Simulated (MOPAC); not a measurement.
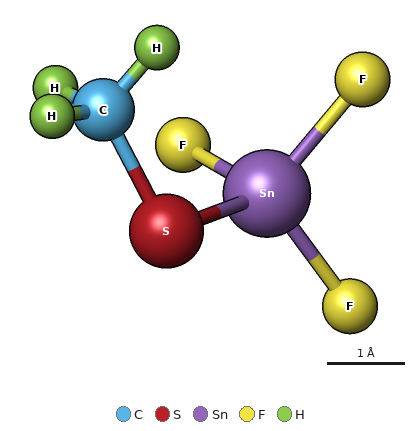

*The structure as given in the input (ball-and-stick view, seen at a tilt). Sticks mark near contacts.*

## Run report: CH$_{3}$F$_{3}$SSn, frequency calculation (part 1 of 2)

System: CH$_{3}$F$_{3}$SSn.
Method: PM6-DH2X, closed shell, dispersion DH2X, COSMO solvent water (MOPAC 23.2.5).

The geometry was optimised with PM6-DH2X.

Input (mol.mop):
```
THERMO(200,400,100) FORCE EPS=78.4 CHARGE=0 ISOTOPE PM6-DH2X AUX(PRECISION=6) T=10M THREADS=1
CH3F3SSn charge 0

C     -0.044712 1    -1.432686 1     0.889331 1
S      1.330403 1    -0.657858 1    -0.000298 1
Sn     0.248859 1     1.284563 1    -0.874356 1
F     -1.329479 1     0.827983 1    -1.969865 1
F      1.357157 1     2.470920 1    -1.990463 1
F     -0.506199 1     2.430503 1     0.547894 1
H     -0.429281 1    -0.801711 1     1.703024 1
H     -0.881732 1    -1.696760 1     0.226474 1
H      0.312621 1    -2.369077 1     1.345678 1
```

Launch command:
```bash
mopac mol.mop
```

Output:
```
MOPAC v23.2.5
PM6-DH2X CALCULATION RESULTS

 *  PM6-DH2X   - CORRECT DISPERSION, HALOGEN AND HYDROGEN BOND TERMS USING PM6-DH2X
 *
 *
 *
 *                 CHARGE ON SYSTEM = 0
 *
 *
 *
 *  EPS=78.4   - USE COSMO IMPLICIT SOLVATION MODEL
 *  FORCE      - FORCE CALCULATION SPECIFIED
 *  THREADS=1  - MULTI-THREADING NOT USED
 *  AUX        - OUTPUT AUXILIARY INFORMATION
 *  ISOTOPE    - SAVE THE FORCE MATRIX FOR USE LATER
 *  THERMO     - THERMODYNAMIC QUANTITIES TO BE CALCULATED
THERMO(200,400,100) FORCE EPS=78.4 CHARGE=0 ISOTOPE PM6-DH2X AUX(PRECISION=6) T=10M THREADS=1
 CH3F3SSn charge 0

   ATOM   CHEMICAL          X               Y               Z
  NUMBER   SYMBOL      (ANGSTROMS)     (ANGSTROMS)     (ANGSTROMS)

     1       C         -0.04471200  *  -1.43268600  *   0.88933100  *
     2       S          1.33040300  *  -0.65785800  *  -0.00029800  *
     3      Sn          0.24885900  *   1.28456300  *  -0.87435600  *
     4       F         -1.32947900  *   0.82798300  *  -1.96986500  *
     5       F          1.35715700  *   2.47092000  *  -1.99046300  *
     6       F         -0.50619900  *   2.43050300  *   0.54789400  *
     7       H         -0.42928100  *  -0.80171100  *   1.70302400  *
     8       H         -0.88173200  *  -1.69676000  *   0.22647400  *
     9       H          0.31262100  *  -2.36907700  *   1.34567800  *

          CARTESIAN COORDINATES

    NO.       ATOM           X           Y           Z

     1         C         -0.0447     -1.4327      0.8893
     2         S          1.3304     -0.6579     -0.0003
     3        Sn          0.2489      1.2846     -0.8744
     4         F         -1.3295      0.8280     -1.9699
     5         F          1.3572      2.4709     -1.9905
     6         F         -0.5062      2.4305      0.5479
     7         H         -0.4293     -0.8017      1.7030
     8         H         -0.8817     -1.6968      0.2265
     9         H          0.3126     -2.3691      1.3457

           Empirical Formula: C H3 S Sn F3  =     9 atoms

      MOLECULAR POINT GROUP   :   Cs

      RHF CALCULATION, NO. OF DOUBLY OCCUPIED LEVELS = 19

          *********************************************
          *                                           *
          *                 WARNING                   *
          *                                           *
          *********************************************

          Dispersion parameters missing for Tin

          *********************************************
          *                                           *
          *              END OF WARNING               *
          *                                           *
          *********************************************

          HEAT OF FORMATION =    -217.459832 KCALS/MOLE

          CARTESIAN COORDINATE DERIVATIVES

   NUMBER  ATOM         X            Y            Z

     1       C     -0.072702    -0.323549     0.286221
     2       S      0.305107    -0.081386    -0.446756
     3      Sn      0.433035     0.360709    -0.063019
     4       F      0.265300    -0.128872     0.196298
     5       F     -0.080577    -0.265996     0.078416
     6       F     -0.218553     0.206299     0.230537
     7       H     -0.069389    -0.137341    -0.112719
     8       H     -0.219221    -0.069028    -0.091584
     9       H     -0.342986     0.439180    -0.077380

 DIPOLE           X         Y         Z       TOTAL
 POINT-CHG.    -2.126    -3.247    -0.017     3.881
 HYBRID        -0.179    -0.440    -0.002     0.475
 SUM           -2.305    -3.686    -0.019     4.348

          GRADIENT NORM =   1.25670

                              **** WARNING ****

           GRADIENT IS VERY LARGE FOR A THERMO CALCULATION
           RESULTS ARE LIKELY TO BE INACCURATE IF THERE ARE
           ANY LOW-LYING VIBRATIONS (LESS THAN ABOUT 400CM-1)
           GRADIENT NORM SHOULD BE LESS THAN ABOUT 1.0 FOR THERMO
           TO GIVE ACCURATE RESULTS

          TIME FOR SCF CALCULATION =    0.02

          TIME FOR DERIVATIVES     =    0.01

          MOLECULAR WEIGHT =  222.78

          ROTATIONAL CONSTANTS IN CM(-1)

          A =    0.07958464   B =    0.03955784   C =    0.03724132

           PRINCIPAL MOMENTS OF INERTIA IN UNITS OF 10**(-40)*GRAM-CM**2

          A =      351.7356   B =      707.6410   C =      751.6585

          ORIENTATION OF MOLECULE IN FORCE CALCULATION

    NO.       ATOM         X         Y         Z

     1          C      -2.0525   -2.0528   -0.0000
     2          S      -0.2407   -2.0528   -0.0000
     3         Sn       0.1983    0.2954   -0.0000
     4          F      -0.6569    1.2123   -1.5256
     5          F       2.0948    0.8272   -0.0434
     6          F      -0.5830    1.2077    1.5694
     7          H      -2.4741   -1.5778    0.8971
     8          H      -2.4752   -1.5600   -0.8878
     9          H      -2.4058   -3.0958   -0.0117

    FIRST DERIVATIVES WILL BE USED IN THE CALCULATION OF SECOND DERIVATIVES

          ESTIMATED TIME TO COMPLETE CALCULATION =        1.27 SECONDS

    FOR POINT-GROUP Cs   THERE ARE   2 UNIQUE SYMMETRY FUNCTIONS.

 STEP:   1 TIME =     0.02 SECS, INTEGRAL =      0.02 TIME LEFT:    599.95
 STEP:   2 TIME =     0.02 SECS, INTEGRAL =      0.04 TIME LEFT:    599.93
 STEP:   3 TIME =     0.03 SECS, INTEGRAL =      0.07 TIME LEFT:    599.91
 STEP:   4 TIME =     0.02 SECS, INTEGRAL =      0.09 TIME LEFT:    599.89
 STEP:   5 TIME =     0.02 SECS, INTEGRAL =      0.11 TIME LEFT:    599.87
 STEP:   6 TIME =     0.02 SECS, INTEGRAL =      0.13 TIME LEFT:    599.84
 STEP:   7 TIME =     0.02 SECS, INTEGRAL =      0.16 TIME LEFT:    599.82
 STEP:   8 TIME =     0.02 SECS, INTEGRAL =      0.18 TIME LEFT:    599.80
 STEP:   9 TIME =     0.02 SECS, INTEGRAL =      0.20 TIME LEFT:    599.78
 STEP:  10 TIME =     0.02 SECS, INTEGRAL =      0.22 TIME LEFT:    599.76
 STEP:  11 TIME =     0.02 SECS, INTEGRAL =      0.24 TIME LEFT:    599.74
 STEP:  12 TIME =     0.02 SECS, INTEGRAL =      0.26 TIME LEFT:    599.72
 STEP:  13 TIME =     0.02 SECS, INTEGRAL =      0.28 TIME LEFT:    599.70
 STEP:  14 TIME =     0.02 SECS, INTEGRAL =      0.30 TIME LEFT:    599.68
 STEP:  15 TIME =     0.02 SECS, INTEGRAL =      0.32 TIME LEFT:    599.66
 STEP:  16                       INTEGRAL =      0.32 TIME LEFT:    599.66
 STEP:  17                       INTEGRAL =      0.32 TIME LEFT:    599.66
 STEP:  18                       INTEGRAL =      0.32 TIME LEFT:    599.66
 STEP:  19 TIME =     0.02 SECS, INTEGRAL =      0.34 TIME LEFT:    599.64
 STEP:  20 TIME =     0.02 SECS, INTEGRAL =      0.36 TIME LEFT:    599.62
 STEP:  21 TIME =     0.02 SECS, INTEGRAL =      0.38 TIME LEFT:    599.60
 STEP:  22                       INTEGRAL =      0.38 TIME LEFT:    599.60
 STEP:  23                       INTEGRAL =      0.38 TIME LEFT:    599.60
 STEP:  24                       INTEGRAL =      0.38 TIME LEFT:    599.60
 STEP:  25 TIME =     0.02 SECS, INTEGRAL =      0.39 TIME LEFT:    599.58
 STEP:  26 TIME =     0.02 SECS, INTEGRAL =      0.41 TIME LEFT:    599.57
 STEP:  27 TIME =     0.02 SECS, INTEGRAL =      0.43 TIME LEFT:    599.55

(To convert to Hartree/Bohr^2, multiply by (10^(-21) x N x a0^2)/(4.184 x 627.51) =  0.0642)

           FORCE MATRIX IN MILLIDYNES/ANGSTROM

                  C  1       S  2      Sn  3       F  4       F  5       F  6
 ------------------------------------------------------------------------------
     C    1   9.057708
     S    2   2.055406   4.728536
    Sn    3   0.152238   2.551790   6.854663
     F    4   0.062860   0.234753   3.086532   3.250296
     F    5   0.058877   0.234110   3.055308   0.181968   3.297166
     F    6   0.051266   0.133994   2.950405   0.184876   0.107683   3.250296
     H    7   3.414157   0.577838   0.088498   0.019049   0.018324   0.028040
     H    8   3.444510   0.586710   0.061512   0.040032   0.026979   0.049830
     H    9   3.425924   0.569681   0.085945   0.041138   0.015068   0.020072

                  H  7       H  8       H  9
 ------------------------------------------
     H    7   4.080717
     H    8   0.485968   4.080717
     H    9   0.437272   0.404973   4.094597

          HEAT OF FORMATION =    -217.459832 KCALS/MOLE

          ZERO POINT ENERGY      24.292 KCAL/MOL

         NOTE: SYSTEM IS NOT A GROUND STATE, THEREFORE ZERO POINT
         ENERGY IS NOT MEANINGFULL. ZERO POINT ENERGY PRINTED
         DOES NOT INCLUDE THE  2 IMAGINARY FREQUENCIES

           NORMAL COORDINATE ANALYSIS (Total motion = 1 Angstrom)

   Root No.       1         2         3         4         5         6         7         8

                 1 A"      2 A"      3 A"      1 A'      4 A"      2 A'      3 A'      4 A'

                -155.0     -85.5      37.9      75.3      76.5      99.4     133.4     190.7

           1    0.0000   -0.0003    0.0002    0.0039    0.0013   -0.0080   -0.0021   -0.0875
           2    0.0000    0.0004   -0.0005   -0.1117   -0.0091    0.1151    0.1204   -0.1135
           3    0.0099   -0.1112   -0.0025   -0.0176    0.1439   -0.0002    0.0004    0.0004
           4   -0.0001    0.0007    0.0006   -0.0035    0.0002   -0.0042    0.0048   -0.0868
           5    0.0001   -0.0004   -0.0005   -0.0331   -0.0029   -0.0203   -0.0176    0.0213
           6   -0.0188    0.1042    0.0845   -0.0017    0.0115   -0.0001    0.0003    0.0009
           7    0.0000   -0.0001   -0.0005   -0.0182   -0.0016    0.0302   -0.0143    0.0355
           8   -0.0000   -0.0000    0.0001   -0.0301   -0.0025   -0.0318   -0.0202    0.0047
           9    0.0022   -0.0102   -0.0894    0.0030   -0.0247   -0.0001    0.0001   -0.0002
          10   -0.0014    0.0062   -0.1797    0.0700    0.0834   -0.0855    0.0699   -0.0042
          11   -0.0020    0.0619    0.0256    0.1266    0.1131    0.0296   -0.0395   -0.0420
          12    0.0009    0.0273    0.0366    0.0425   -0.0002    0.0971   -0.0553   -0.0035
          13    0.0000   -0.0006    0.0012   -0.0379   -0.0034   -0.0021   -0.0573    0.0011
          14    0.0000    0.0011   -0.0005    0.0593    0.0062    0.0754    0.1323    0.1128
          15    0.0066   -0.0708    0.3497   -0.0020    0.0244    0.0006    0.0009    0.0002
          16    0.0014   -0.0061    0.1804    0.0853   -0.0715   -0.0868    0.0705   -0.0039
          17    0.0019   -0.0624   -0.0244    0.1502   -0.0915    0.0318   -0.0373   -0.0409
          18    0.0010    0.0269    0.0340   -0.0422   -0.0071   -0.0970    0.0531    0.0026
          19   -0.0030   -0.1144   -0.0336   -0.0342    0.0659    0.0264    0.0400   -0.1262
          20    0.2750    0.0879    0.0200   -0.1376   -0.0098    0.1514    0.1555   -0.1453
          21   -0.1410   -0.2125   -0.0295   -0.0233    0.1751   -0.0030    0.0022   -0.0014
          22    0.0017    0.1130    0.0336   -0.0183   -0.0675    0.0270    0.0403   -0.1263
          23   -0.2739   -0.0863   -0.0211   -0.1378   -0.0125    0.1516    0.1560   -0.1452
          24   -0.1428   -0.2141   -0.0300   -0.0197    0.1760    0.0024   -0.0014    0.0025
          25    0.0015   -0.0001    0.0004    0.0469    0.0045   -0.0924   -0.0926    0.0138
          26   -0.0011    0.0002   -0.0006   -0.1252   -0.0101    0.1430    0.1513   -0.1495
          27    0.3393   -0.0536    0.0048   -0.0195    0.1600    0.0001    0.0006   -0.0002

   Root No.       9        10        11        12        13        14        15        16

                 5 A'      6 A'      5 A"      7 A'      8 A'      6 A"      9 A'     10 A'

                 414.6     575.5     576.0     584.3     721.0     897.4     919.0    1192.0

           1    0.0473    0.0093   -0.0027   -0.0050    0.3254   -0.0003   -0.0159    0.0239
           2    0.0168    0.0088   -0.0005    0.0008    0.0275    0.0003    0.0674   -0.0478
           3   -0.0008    0.0038    0.0047    0.0002   -0.0011   -0.0711    0.0003   -0.0002
           4    0.0261   -0.0061   -0.0001    0.0032   -0.1385    0.0000    0.0065    0.0030
           5    0.2810    0.0202   -0.0034    0.0081   -0.0130   -0.0000   -0.0189   -0.0004
           6    0.0006   -0.0014   -0.0092    0.0007    0.0006    0.0137   -0.0001   -0.0000
           7   -0.0098   -0.0169    0.0027   -0.0899    0.0004    0.0000   -0.0001   -0.0003
           8   -0.0676   -0.0537    0.0097    0.0191    0.0026   -0.0000    0.0012    0.0002
           9   -0.0001   -0.0115   -0.0958    0.0004   -0.0000    0.0000    0.0000   -0.0000
          10    0.0150   -0.0889    0.1915    0.1059    0.0007    0.0005    0.0004    0.0004
          11   -0.0165    0.0821   -0.2098   -0.1178   -0.0051    0.0001   -0.0002    0.0001
          12    0.0266   -0.1550    0.3427    0.2017    0.0023    0.0006    0.0003   -0.0005
          13   -0.0494    0.3190   -0.0562    0.3510   -0.0021   -0.0000   -0.0013    0.0004
          14   -0.0181    0.0922   -0.0174    0.0996    0.0034   -0.0000   -0.0007   -0.0003
          15    0.0007   -0.0061   -0.0086   -0.0009   -0.0002   -0.0008   -0.0000   -0.0000
          16    0.0140   -0.1202   -0.1504    0.1031    0.0011   -0.0005    0.0004    0.0004
          17   -0.0167    0.1235    0.1721   -0.1151   -0.0051   -0.0001   -0.0002    0.0001
          18   -0.0270    0.2321    0.2770   -0.2046   -0.0021    0.0005   -0.0003    0.0005
          19   -0.0655   -0.0177    0.0017   -0.0057    0.1253    0.3586   -0.2079   -0.2043
          20   -0.0719   -0.0142    0.0107   -0.0046   -0.0540   -0.0008   -0.1114    0.2984
          21   -0.0052    0.0072   -0.0003    0.0006   -0.0199    0.1199   -0.0083   -0.2625
          22   -0.0650   -0.0217    0.0035   -0.0051    0.1251   -0.3575   -0.2078   -0.2020
          23   -0.0718   -0.0150   -0.0028   -0.0052   -0.0541   -0.0000   -0.1115    0.2965
          24    0.0037    0.0020    0.0007   -0.0008    0.0190    0.1231    0.0095    0.2664
          25    0.2752    0.0392   -0.0085    0.0011    0.2403    0.0007    0.4222    0.0383
          26   -0.0656   -0.0070    0.0025    0.0016    0.0172   -0.0005   -0.1048   -0.0284
          27   -0.0023    0.0037    0.0026    0.0003   -0.0007    0.1566   -0.0022   -0.0004

   Root No.      17        18        19        20        21

                 7 A"     11 A'      8 A"     12 A'     13 A'

                1195.6    1243.2    2627.3    2665.7    2767.9

           1   -0.0002   -0.0398   -0.0002    0.0003    0.0237
           2    0.0001   -0.0175    0.0002   -0.0507   -0.0020
           3   -0.0365    0.0001   -0.0574   -0.0002   -0.0002
           4   -0.0000   -0.0098    0.0000   -0.0003    0.0017
           5    0.0000   -0.0008   -0.0000   -0.0006   -0.0001
           6   -0.0012    0.0000   -0.0006    0.0000   -0.0000
           7   -0.0000   -0.0003   -0.0000    0.0001   -0.0000
           8    0.0000   -0.0002    0.0000    0.0000    0.0000
           9   -0.0002   -0.0000    0.0000   -0.0000    0.0000
          10    0.0004    0.0002   -0.0001   -0.0001    0.0002
          11    0.0004    0.0009   -0.0000   -0.0001    0.0001
          12    0.0001    0.0001    0.0000    0.0000    0.0002
          13    0.0000    0.0003   -0.0000   -0.0000   -0.0001
          14    0.0000    0.0001    0.0000    0.0001   -0.0001
          15    0.0002   -0.0000   -0.0000   -0.0000    0.0000
          16   -0.0004    0.0002    0.0001   -0.0001    0.0001
          17   -0.0004    0.0008    0.0000   -0.0000    0.0001
          18    0.0001   -0.0001    0.0000   -0.0000   -0.0002
          19   -0.1460    0.2447   -0.1831   -0.0862   -0.1235
          20   -0.2289    0.1714    0.2113    0.0677    0.1457
          21    0.0391    0.0300    0.3635    0.1855    0.2854
          22    0.1462    0.2444    0.1864   -0.0879   -0.1261
          23    0.2288    0.1716   -0.2137    0.0689    0.1476
          24    0.0395   -0.0310    0.3604   -0.1843   -0.2834
          25    0.0019    0.3218   -0.0001    0.1748   -0.0877
          26   -0.0014   -0.1209    0.0001    0.4869   -0.2730
          27    0.4120   -0.0018   -0.0246    0.0009   -0.0006

           MASS-WEIGHTED COORDINATE ANALYSIS (NORMAL COORDINATES)

   Root No.       1         2         3         4         5         6         7         8

                 1 A"      2 A"      3 A"      1 A'      4 A"      2 A'      3 A'      4 A'

                -155.0     -85.5      37.9      75.3      76.5      99.4     133.4     190.7

           1    0.0001   -0.0010    0.0004    0.0110    0.0044   -0.0248   -0.0069   -0.2943
           2    0.0001    0.0014   -0.0009   -0.3136   -0.0304    0.3549    0.3992   -0.3821
           3    0.0607   -0.4025   -0.0039   -0.0495    0.4821   -0.0006    0.0013    0.0014
           4   -0.0010    0.0043    0.0015   -0.0161    0.0008   -0.0213    0.0261   -0.4774
           5    0.0006   -0.0026   -0.0013   -0.1520   -0.0157   -0.1022   -0.0956    0.1171
           6   -0.1871    0.6164    0.2181   -0.0078    0.0629   -0.0004    0.0018    0.0048
           7    0.0003   -0.0007   -0.0024   -0.1607   -0.0164    0.2928   -0.1489    0.3751
           8   -0.0002   -0.0003    0.0005   -0.2661   -0.0260   -0.3086   -0.2110    0.0495
           9    0.0428   -0.1157   -0.4441    0.0268   -0.2606   -0.0007    0.0008   -0.0019
          10   -0.0108    0.0280   -0.3572    0.2473    0.3516   -0.3316    0.2916   -0.0176
          11   -0.0151    0.2817    0.0508    0.4469    0.4765    0.1147   -0.1649   -0.1779
          12    0.0070    0.1243    0.0728    0.1501   -0.0010    0.3767   -0.2309   -0.0150
          13    0.0002   -0.0028    0.0024   -0.1337   -0.0143   -0.0080   -0.2392    0.0046
          14    0.0003    0.0051   -0.0010    0.2095    0.0261    0.2922    0.5521    0.4776
          15    0.0508   -0.3225    0.6951   -0.0071    0.1029    0.0024    0.0037    0.0010
          16    0.0109   -0.0280    0.3585    0.3012   -0.3015   -0.3367    0.2940   -0.0167
          17    0.0142   -0.2842   -0.0485    0.5305   -0.3857    0.1233   -0.1555   -0.1730
          18    0.0075    0.1225    0.0677   -0.1489   -0.0299   -0.3763    0.2214    0.0112
          19   -0.0054   -0.1200   -0.0154   -0.0278    0.0640    0.0235    0.0384   -0.1231
          20    0.4861    0.0922    0.0091   -0.1119   -0.0095    0.1352    0.1494   -0.1417
          21   -0.2492   -0.2229   -0.0135   -0.0190    0.1700   -0.0027    0.0021   -0.0014
          22    0.0031    0.1185    0.0154   -0.0149   -0.0656    0.0241    0.0387   -0.1231
          23   -0.4842   -0.0906   -0.0097   -0.1121   -0.0121    0.1354    0.1499   -0.1416
          24   -0.2525   -0.2246   -0.0137   -0.0160    0.1708    0.0022   -0.0013    0.0025
          25    0.0026   -0.0001    0.0002    0.0382    0.0044   -0.0825   -0.0890    0.0135
          26   -0.0019    0.0002   -0.0003   -0.1018   -0.0098    0.1277    0.1454   -0.1458
          27    0.5997   -0.0563    0.0022   -0.0159    0.1553    0.0001    0.0005   -0.0002

   Root No.       9        10        11        12        13        14        15        16

                 5 A'      6 A'      5 A"      7 A'      8 A'      6 A"      9 A'     10 A'

                 414.6     575.5     576.0     584.3     721.0     897.4     919.0    1192.0
```

Time and hardware: the MOPAC run behind this (9 atoms in its input) needed 0.49 s of wall time on one thread of Arm Neoverse N1. The host was shared, so the time is rough.
